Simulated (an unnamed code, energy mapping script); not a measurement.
# Spin model of MnSb in the zinc-blende structure from collinear orders, part 2 of 2

Wanted: the magnetic order of MnSb in the zinc-blende structure, its couplings and an estimate of its ordering temperature, by PBE+U (3 eV).

PBE with U = 3 eV on Mn d, ortho-atomic projectors; plane waves, U on orthogonalised atomic orbitals unless named otherwise, collinear spin, no spin–orbit coupling.

So far. Step 4 (Compensated +− start in cell A (4 atoms)): The run ends antiferromagnetic, 189.50 meV a magnetic atom above the parallel order of its cell (energies taken at zero occupation width, not the printed F). Step 5 (Order 3: parallel, cell B of 4 atoms): The run ends ferromagnetic. For each magnetic atom its energy differs from the parallel run of the first cell by -0.59 meV, an error that one common reference would have brought in.

**6. Run 4 (compensated +−; cell B, 4 atoms)**

This order reverses 8 of the 12 neighbours at 4.44 Å and 0 of the 6 neighbours at 6.28 Å, counted for an average magnetic atom.

The input, input.yaml:

```yaml
crystal:
  lattice:
    - [0.0, -3.139640117, -3.139640117]
    - [0.0, 3.139640117, -3.139640117]
    - [6.279280234, 0.0, 0.0]
  atoms:
    - { symbol: Mn, position: [0.5, 0.5, 0.5], spin: 3.5 }
    - { symbol: Mn, position: [0.0, 0.0, 0.0], spin: -3.5 }
    - { symbol: Sb, position: [0.0, 0.5, 0.75] }
    - { symbol: Sb, position: [0.5, 0.0, 0.25] }
magnetization:
  spin_polarized: true
kpoints:
  mp_grid: { grid: [9, 9, 7] }
hamiltonian:
  xc: pbe
  hubbard:
    sites:
      - { species: Mn, l: d, u_eff: 3.0 }
      - { site: 0, l: d, u_eff: 3.0, starting_ns: [{ spin: up, occupation_matrix: mn1_major }, { spin: down, occupation_matrix: mn1_minor }] }
      - { site: 1, l: d, u_eff: 3.0, starting_ns: [{ spin: up, occupation_matrix: mn1_minor }, { spin: down, occupation_matrix: mn1_major }] }
    projectors: ortho-atomic
    occupation_matrices:
      mn1_major:
        matrix:
          - [0.993, 0.0, 0.0, 0.0, 0.0]
          - [0.0, 0.977, 0.0, 0.0, 0.0]
          - [0.0, 0.0, 0.977, 0.0, 0.0]
          - [0.0, 0.0, 0.0, 0.993, 0.0]
          - [0.0, 0.0, 0.0, 0.0, 0.977]
      mn1_minor:
        matrix:
          - [0.035, 0.0, 0.0, 0.0, 0.0]
          - [0.0, 0.125, 0.0, 0.0, 0.0]
          - [0.0, 0.0, 0.125, 0.0, 0.0]
          - [0.0, 0.0, 0.0, 0.035, 0.0]
          - [0.0, 0.0, 0.0, 0.0, 0.125]
scf:
  occupations: { method: fermi_dirac, width: 0.1 }
output:
  eigenvalues: true
```

On the command line:

```bash
$ dft run input.yaml --threads 4 --pin off --max-ram 8192MiB --backend cpu --events-out ev --progress --plain --runs-dir out
```

Numbers of over 12 decimals in the logs are rounded to 6 here.

Output:

```text
[...]
Crystal: 4 atoms, lattice volume = 123.794 Å³
Basis set: ecut = 420 eV, 2477 PW (Γ)
Bands: 41, of which v1, the nominal top of the filled ones, is band 30 counted from 1 (29 counted from 0)
Symmetry: 8 space group operations
[...]
k-points: 60 of 567 (time reversal used)
[...]
Starting moments: Σ|m| = 7 μB on 2 of 4 sites
[...]
k-point 0 ↑: bands = [... 26 lower, 5.7439, 5.7439, 6.9130, 7.2530, 7.2530, 8.7176, 9.2060, 9.6565, ... 7 higher]
  k-point 1 ↑: bands = [... 26 lower, 5.7708, 5.7708, 6.7811, 7.2497, 7.2497, 8.7553, 9.2059, 9.4171, ... 7 higher]
  k-point 2 ↑: bands = [... 26 lower, 5.8338, 5.8338, 6.4376, 7.2413, 7.2413, 8.8726, 9.2056, 9.2754, ... 7 higher]
  k-point 59 ↓: bands = [... 26 lower, 4.1229, 4.8692, 5.1697, 5.6103, 5.7111, 8.6666, 8.6843, 8.9623, ... 7 higher]
Occupation matrices written to <dir>
[key lines of the parts left out:]
SCF converged after 17 iterations
Magnetization: -0.0000 μB (30.0000 up, 30.0000 down)
Free energy (F): -20762.628675 eV
Fermi energy:    6.690216 eV
```

Elapsed: 32 s, on 4 threads of Arm Neoverse V1, shared host; peak memory 0.79 GiB.

The run ends antiferromagnetic, 246.63 meV a magnetic atom above the parallel order of its cell (energies taken at zero occupation width, not the printed F).

**7. Order 5: parallel, cell C of 6 atoms**

The parallel order again, as the reference for this cell.

The input, input.yaml:

```yaml
crystal:
  lattice:
    - [0.0, -3.139640117, -3.139640117]
    - [-6.279280234, 0.0, 0.0]
    - [3.139640117, 6.279280234, -3.139640117]
  atoms:
    - { symbol: Mn, position: [0.666666667, 0.666666667, 0.333333333], spin: 3.5 }
    - { symbol: Mn, position: [0.333333333, 0.333333333, 0.666666667], spin: 3.5 }
    - { symbol: Mn, position: [0.0, 0.0, 0.0], spin: 3.5 }
    - { symbol: Sb, position: [0.166666667, 0.416666667, 0.333333333] }
    - { symbol: Sb, position: [0.833333333, 0.083333333, 0.666666667] }
    - { symbol: Sb, position: [0.5, 0.75, 0.0] }
magnetization:
  spin_polarized: true
kpoints:
  mp_grid: { grid: [10, 10, 10] }
hamiltonian:
  xc: pbe
  hubbard:
    sites:
      - { species: Mn, l: d, u_eff: 3.0 }
      - { site: 0, l: d, u_eff: 3.0, starting_ns: [{ spin: up, occupation_matrix: mn1_major }, { spin: down, occupation_matrix: mn1_minor }] }
      - { site: 1, l: d, u_eff: 3.0, starting_ns: [{ spin: up, occupation_matrix: mn1_major }, { spin: down, occupation_matrix: mn1_minor }] }
      - { site: 2, l: d, u_eff: 3.0, starting_ns: [{ spin: up, occupation_matrix: mn1_major }, { spin: down, occupation_matrix: mn1_minor }] }
    projectors: ortho-atomic
    occupation_matrices:
      mn1_major:
        matrix:
          - [0.993, 0.0, 0.0, 0.0, 0.0]
          - [0.0, 0.977, 0.0, 0.0, 0.0]
          - [0.0, 0.0, 0.977, 0.0, 0.0]
          - [0.0, 0.0, 0.0, 0.993, 0.0]
          - [0.0, 0.0, 0.0, 0.0, 0.977]
      mn1_minor:
        matrix:
          - [0.035, 0.0, 0.0, 0.0, 0.0]
          - [0.0, 0.125, 0.0, 0.0, 0.0]
          - [0.0, 0.0, 0.125, 0.0, 0.0]
          - [0.0, 0.0, 0.0, 0.035, 0.0]
          - [0.0, 0.0, 0.0, 0.0, 0.125]
scf:
  occupations: { method: fermi_dirac, width: 0.1 }
output:
  eigenvalues: true
```

Output:

```text
[...]
Crystal: 6 atoms, lattice volume = 185.691 Å³
Basis set: ecut = 420 eV, 3635 PW (Γ)
Bands: 61, of which v1, the nominal top of the filled ones, is band 45 counted from 1 (44 counted from 0)
Symmetry: 12 space group operations
[...]
k-points: 171 of 1000 (time reversal used)
[...]
Starting moments: Σ|m| = 10.5 μB on 3 of 6 sites
[...]
k-point 0 ↑: bands = [... 41 lower, 2.2929, 2.2929, 2.8411, 2.8411, 3.8444, 3.8444, 5.0939, 5.0939, ... 12 higher]
  k-point 1 ↑: bands = [... 41 lower, 2.2765, 2.3071, 2.6695, 2.9240, 3.7653, 4.0568, 5.0970, 5.2608, ... 12 higher]
  k-point 2 ↑: bands = [... 41 lower, 2.2603, 2.3174, 2.5067, 2.8897, 3.7755, 4.3783, 5.2955, 5.5557, ... 12 higher]
  k-point 170 ↓: bands = [... 41 lower, 8.5736, 8.6943, 8.9160, 8.9945, 9.0230, 9.0315, 9.1146, 9.1958, ... 12 higher]
Occupation matrices written to <dir>
[key lines of the parts left out:]
SCF converged after 14 iterations
Magnetization: 12.0027 μB (51.0013 up, 38.9987 down)
Free energy (F): -31144.636869 eV
Fermi energy:    6.784329 eV
```

The job ended after 2.4 min (4 threads; peak memory 2.9 GiB; 9.4 min of CPU time).

The run ends ferromagnetic. For each magnetic atom its energy differs from the parallel run of the first cell by -0.10 meV, an error that one common reference would have brought in.

**8. Uncompensated ++− start in cell C (6 atoms)**

This order reverses 6.67 of the 12 neighbours at 4.44 Å and 2.67 of the 6 neighbours at 6.28 Å, counted for an average magnetic atom.

input.yaml: that of step 7 with these lines changed.

```diff
@@ -8,3 +8,3 @@
     - { symbol: Mn, position: [0.333333333, 0.333333333, 0.666666667], spin: 3.5 }
-    - { symbol: Mn, position: [0.0, 0.0, 0.0], spin: 3.5 }
+    - { symbol: Mn, position: [0.0, 0.0, 0.0], spin: -3.5 }
     - { symbol: Sb, position: [0.166666667, 0.416666667, 0.333333333] }
@@ -23,3 +23,3 @@
       - { site: 1, l: d, u_eff: 3.0, starting_ns: [{ spin: up, occupation_matrix: mn1_major }, { spin: down, occupation_matrix: mn1_minor }] }
-      - { site: 2, l: d, u_eff: 3.0, starting_ns: [{ spin: up, occupation_matrix: mn1_major }, { spin: down, occupation_matrix: mn1_minor }] }
+      - { site: 2, l: d, u_eff: 3.0, starting_ns: [{ spin: up, occupation_matrix: mn1_minor }, { spin: down, occupation_matrix: mn1_major }] }
     projectors: ortho-atomic
```

Output:

```text
[...]
Crystal: 6 atoms, lattice volume = 185.691 Å³
Basis set: ecut = 420 eV, 3635 PW (Γ)
Bands: 61, of which v1, the nominal top of the filled ones, is band 45 counted from 1 (44 counted from 0)
Symmetry: 4 space group operations
[...]
k-points: 171 of 1000 (time reversal used)
[...]
Starting moments: Σ|m| = 10.5 μB on 3 of 6 sites
[...]
k-point 0 ↑: bands = [... 41 lower, 4.1161, 4.7754, 5.1507, 6.2120, 6.7127, 7.4837, 7.5709, 7.8973, ... 12 higher]
  k-point 1 ↑: bands = [... 41 lower, 4.1591, 4.8691, 5.2282, 6.1626, 6.7614, 7.4545, 7.4639, 7.9062, ... 12 higher]
  k-point 2 ↑: bands = [... 41 lower, 4.3043, 5.1409, 5.4294, 6.0619, 6.8590, 7.1425, 7.4009, 7.9302, ... 12 higher]
  k-point 170 ↓: bands = [... 41 lower, 6.1007, 6.1829, 6.5346, 8.5159, 8.5678, 8.8539, 8.9780, 9.0326, ... 12 higher]
Occupation matrices written to <dir>
[key lines of the parts left out:]
SCF converged after 16 iterations
Magnetization: 3.1894 μB (46.5947 up, 43.4053 down)
Free energy (F): -31144.036457 eV
Fermi energy:    6.692243 eV
```

Run time: 3 min. Hardware: 4 threads; peak memory 3 GiB; 12 min of CPU time.

The run ends ferrimagnetic, 214.59 meV a magnetic atom above the parallel order of its cell (energies taken at zero occupation width, not the printed F).

**9. Run 7 (parallel; cell D, 6 atoms)**

A new cell needs its own zero of energy.

This run holds the same structure in another cell (b 6.279 → 4.440 Å, c 7.691 → 9.928 Å, α 114.1 → 102.9°, β 106.8 → 102.9°).

The input, input.yaml:

```yaml
crystal:
  lattice:
    - [0.0, 3.139640117, 3.139640117]
    - [0.0, 3.139640117, -3.139640117]
    - [-9.418920351, -3.139640117, 0.0]
  atoms:
    - { symbol: Mn, position: [0.0, 0.0, 0.0], spin: 3.5 }
    - { symbol: Mn, position: [0.333333333, 0.333333333, 0.666666667], spin: 3.5 }
    - { symbol: Mn, position: [0.666666667, 0.666666667, 0.333333333], spin: 3.5 }
    - { symbol: Sb, position: [0.416666667, 0.916666667, 0.833333333] }
    - { symbol: Sb, position: [0.75, 0.25, 0.5] }
    - { symbol: Sb, position: [0.083333333, 0.583333333, 0.166666667] }
magnetization:
  spin_polarized: true
kpoints:
  mp_grid: { grid: [10, 10, 10] }
hamiltonian:
  xc: pbe
  hubbard:
    sites:
      - { species: Mn, l: d, u_eff: 3.0 }
      - { site: 0, l: d, u_eff: 3.0, starting_ns: [{ spin: up, occupation_matrix: mn1_major }, { spin: down, occupation_matrix: mn1_minor }] }
      - { site: 1, l: d, u_eff: 3.0, starting_ns: [{ spin: up, occupation_matrix: mn1_major }, { spin: down, occupation_matrix: mn1_minor }] }
      - { site: 2, l: d, u_eff: 3.0, starting_ns: [{ spin: up, occupation_matrix: mn1_major }, { spin: down, occupation_matrix: mn1_minor }] }
    projectors: ortho-atomic
    occupation_matrices:
      mn1_major:
        matrix:
          - [0.993, 0.0, 0.0, 0.0, 0.0]
          - [0.0, 0.977, 0.0, 0.0, 0.0]
          - [0.0, 0.0, 0.977, 0.0, 0.0]
          - [0.0, 0.0, 0.0, 0.993, 0.0]
          - [0.0, 0.0, 0.0, 0.0, 0.977]
      mn1_minor:
        matrix:
          - [0.035, 0.0, 0.0, 0.0, 0.0]
          - [0.0, 0.125, 0.0, 0.0, 0.0]
          - [0.0, 0.0, 0.125, 0.0, 0.0]
          - [0.0, 0.0, 0.0, 0.035, 0.0]
          - [0.0, 0.0, 0.0, 0.0, 0.125]
scf:
  occupations: { method: fermi_dirac, width: 0.1 }
output:
  eigenvalues: true
```

Output:

```text
[...]
Crystal: 6 atoms, lattice volume = 185.691 Å³
Basis set: ecut = 420 eV, 3679 PW (Γ)
Bands: 61, of which v1, the nominal top of the filled ones, is band 45 counted from 1 (44 counted from 0)
Symmetry: 24 space group operations
[...]
k-points: 102 of 1000 (time reversal used)
[...]
Starting moments: Σ|m| = 10.5 μB on 3 of 6 sites
[...]
k-point 0 ↑: bands = [... 41 lower, 2.3034, 2.3034, 2.3149, 2.3149, 5.0777, 5.0777, 6.6396, 6.6396, ... 12 higher]
  k-point 1 ↑: bands = [... 41 lower, 2.2686, 2.2973, 2.3089, 2.3827, 4.7096, 5.4670, 6.4574, 6.4574, ... 12 higher]
  k-point 2 ↑: bands = [... 41 lower, 2.2582, 2.2907, 2.3134, 2.4714, 4.3737, 5.8700, 6.3109, 6.3109, ... 12 higher]
  k-point 101 ↓: bands = [... 41 lower, 8.1770, 8.6919, 8.6991, 8.7043, 9.0551, 9.0713, 9.1078, 9.1233, ... 12 higher]
Occupation matrices written to <dir>
[key lines of the parts left out:]
SCF converged after 14 iterations
Magnetization: 12.0027 μB (51.0013 up, 38.9987 down)
Free energy (F): -31144.636988 eV
Fermi energy:    6.784454 eV
```

Wall time 1.7 min (4 threads); peak memory 1.9 GiB; 6.6 min of CPU time.

The run ends ferromagnetic. For each magnetic atom its energy differs from the parallel run of the first cell by -0.16 meV, an error that one common reference would have brought in.

**10. Uncompensated ++− start in cell D (6 atoms)**

This order reverses 5.33 of the 12 neighbours at 4.44 Å and 1.33 of the 6 neighbours at 6.28 Å, counted for an average magnetic atom.

input.yaml: that of step 9 with these lines changed.

```diff
@@ -8,3 +8,3 @@
     - { symbol: Mn, position: [0.333333333, 0.333333333, 0.666666667], spin: 3.5 }
-    - { symbol: Mn, position: [0.666666667, 0.666666667, 0.333333333], spin: 3.5 }
+    - { symbol: Mn, position: [0.666666667, 0.666666667, 0.333333333], spin: -3.5 }
     - { symbol: Sb, position: [0.416666667, 0.916666667, 0.833333333] }
@@ -23,3 +23,3 @@
       - { site: 1, l: d, u_eff: 3.0, starting_ns: [{ spin: up, occupation_matrix: mn1_major }, { spin: down, occupation_matrix: mn1_minor }] }
-      - { site: 2, l: d, u_eff: 3.0, starting_ns: [{ spin: up, occupation_matrix: mn1_major }, { spin: down, occupation_matrix: mn1_minor }] }
+      - { site: 2, l: d, u_eff: 3.0, starting_ns: [{ spin: up, occupation_matrix: mn1_minor }, { spin: down, occupation_matrix: mn1_major }] }
     projectors: ortho-atomic
```

Output:

```text
[...]
Crystal: 6 atoms, lattice volume = 185.691 Å³
Basis set: ecut = 420 eV, 3679 PW (Γ)
Bands: 61, of which v1, the nominal top of the filled ones, is band 45 counted from 1 (44 counted from 0)
Symmetry: 8 space group operations
[...]
k-points: 102 of 1000 (time reversal used)
[...]
Starting moments: Σ|m| = 10.5 μB on 3 of 6 sites
[...]
k-point 0 ↑: bands = [... 41 lower, 5.0659, 5.8819, 5.8819, 6.6449, 6.6449, 7.5984, 7.8473, 7.8473, ... 12 higher]
  k-point 1 ↑: bands = [... 41 lower, 5.1752, 5.8747, 5.8747, 6.6539, 6.6539, 7.5573, 7.8553, 7.8553, ... 12 higher]
  k-point 2 ↑: bands = [... 41 lower, 5.3964, 5.8565, 5.8565, 6.6767, 6.6767, 7.4461, 7.8771, 7.8771, ... 12 higher]
  k-point 101 ↓: bands = [... 41 lower, 5.6161, 5.6848, 5.7343, 8.0548, 8.5634, 8.5712, 8.6435, 8.8367, ... 12 higher]
Occupation matrices written to <dir>
[key lines of the parts left out:]
SCF converged after 16 iterations
Magnetization: 3.7439 μB (46.8720 up, 43.1280 down)
Free energy (F): -31144.155034 eV
Fermi energy:    6.725065 eV
```

The job ended after 2 min (4 threads; peak memory 2 GiB).

The run ends ferrimagnetic, 173.59 meV a magnetic atom above the parallel order of its cell (energies taken at zero occupation width, not the printed F).

**11. Mapping onto a Heisenberg model**

Each energy difference is a sum of couplings weighted by the pairs that the order reverses. A few near shells are fitted to the differences by least squares. Energies are those extrapolated to zero occupation width, not the free energies F.

Energies from the parallel order of the same cell:

```
                      order  atoms  energy (meV a magnetic atom)  moments (μB)  moments kept as typed  opposed neighbours at 4.44, 6.28 Å
         parallel in cell A      4                          0.00          4.25                    yes                                0, 0
   compensated +− in cell A      4                        189.50          4.27                    yes                                6, 6
         parallel in cell B      4                          0.00          4.25                    yes                                0, 0
   compensated +− in cell B      4                        246.63          4.27                    yes                                8, 0
         parallel in cell C      6                          0.00          4.25                    yes                                0, 0
uncompensated ++− in cell C      6                        214.59  4.21 to 4.37                    yes                          6.67, 2.67
         parallel in cell D      6                          0.00          4.25                    yes                                0, 0
uncompensated ++− in cell D      6                        173.59  4.25 to 4.31                    yes                          5.33, 1.33
```

Fitted to E = −Σ J e·e over ordered pairs of unit vectors (J > 0 favours parallel moments):

```csv
pair,distance (Å),neighbours,J (meV)
Mn–Mn,4.44,12,15.7
Mn–Mn,6.28,6,0.330
```

Adding the shell at 7.69 Å gives 16, 0.35 and 0.083 meV and a mean-field temperature of 1473 K.

In mean field these couplings order at 1472 K, at q = 0 (the pattern repeats with the chemical cell).

**12. Ordering temperature by Monte Carlo**

Mean field ignores fluctuations and overstates the ordering temperature, so the model is also sampled. The heat capacity peaks where order sets in.

Classical unit spins with these couplings on 10×10×10 copies of a cell that holds the lowest order (1000 spins), heat-bath sweeps, cooled from random directions, 904 sweeps to settle and 2712 measured at each temperature, averaged over 4 runs.

```
T (K)  order along the lowest pattern  net moment  heat capacity (k_B a spin)
  177                            0.95        0.95                        1.02
  302                            0.91        0.91                        1.06
  490                            0.84        0.84                        1.17
  616                            0.79        0.79                        1.32
  741                            0.73        0.73                        1.36
  929                            0.62        0.62                        1.65
 1055                            0.51        0.51                        1.99
 1118                            0.42        0.42                        2.39
 1180                            0.30        0.30                        2.15
 1306                            0.13        0.13                        0.76
 1494                            0.08        0.08                        0.36
 1619                            0.07        0.07                        0.28
```

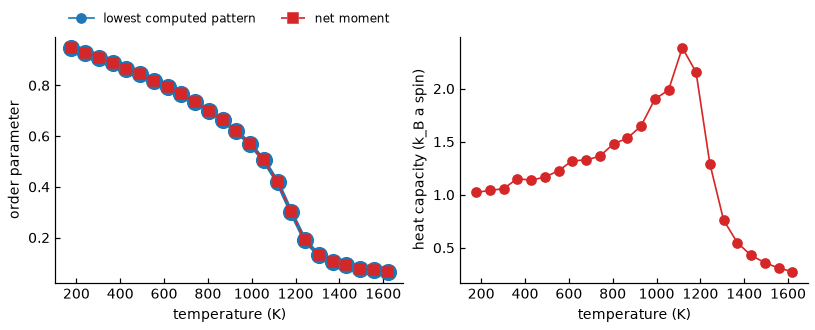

Order parameter and heat capacity against temperature.

The smoothed heat capacity peaks at 1112 K.

**13. Beside the first set of runs**

The first set of orders, under PBE+U (1 eV), took 46 min of CPU time summed over its finished orders (seed run apart), these 46 min.

| quantity | this set | first set |
| --- | --- | --- |
| J at 4.44 Å, meV | 15.7 | 14.9 |
| J at 6.28 Å, meV | 0.330 | 0.194 |
| ordering temperature, mean field, K | 1472 | 1394 |
| heat-capacity peak, Monte Carlo, K | 1112 | 1052 |

The coupling that led in the first set goes from 14.9 to 15.7 meV.

**14. Summary of results**

```
lowest order tried                    : parallel
largest fitted value, Mn–Mn at 4.44 Å : 15.7 meV
ordering temperature, mean field      : 1472 K
heat-capacity peak, Monte Carlo       : 1112 K
```

**Reading.** Of the orders tried, MnSb in the zinc-blende structure prefers parallel moments under PBE+U (3 eV), and the heat capacity of the fitted model peaks near 1112 K (Monte Carlo, classical spins). The coupling at 4.44 Å is 1.1 times that of the first set, at 0.99 times the CPU time. The largest fitted coupling is the Mn–Mn pair at 4.44 Å, ferromagnetic at 16 meV. The orders also reverse pairs at 7.69 and 8.88 Å, which are not fitted, so the fitted values hold their part too. With 4 differences for 2 couplings the fit misses by 5.3 meV at most, a small part of the spread. In the fitted orders moments change by up to 2.8 % against the parallel run of the same cell, so their size stays put. Every order is gapless on its mesh at this level. In a metal exchange reaches farther, and a short model of fixed moments is less apt. Monte Carlo puts the peak at 0.76 of the mean-field temperature, since mean field leaves out fluctuations. In tests on simple cubic and body-centred models such peaks lay 5 to 6 % under the bulk value. The parallel order holds 4 μB a magnetic atom, spin 2; the common factor (S+1)/S would raise the classical 1112 K to 1668 K, a correction that often overshoots. The cell was built from a prototype and relaxed; a distortion that needs a larger cell, or another structure that the compound may prefer, is not captured.

1 further run of the session is left out of this account and of its counts and ranges: runs hit by known faults of a program or its files, repeats, responses too ill-conditioned to give a U, cells squeezed past sense, harmless faults, or fits whose shells could not be counted again from the structure.

[Logs and program files are shortened in this print: banners, set-up blocks, solver, clock and traceback lines can be left out without a mark of their own.]

[Logs are printed without paths, hosts, clocks, repeated set-up lines and the standing remarks that a program may print on its own settings, such as how far it seeks lower states.]

[Hosts, paths, dates, database ids (printed as entryN), source tags and the programs' standing remarks are cut or masked in the printed files.]

[Where a cell is said to come from a database of computed structures, the database is the Materials Project.]
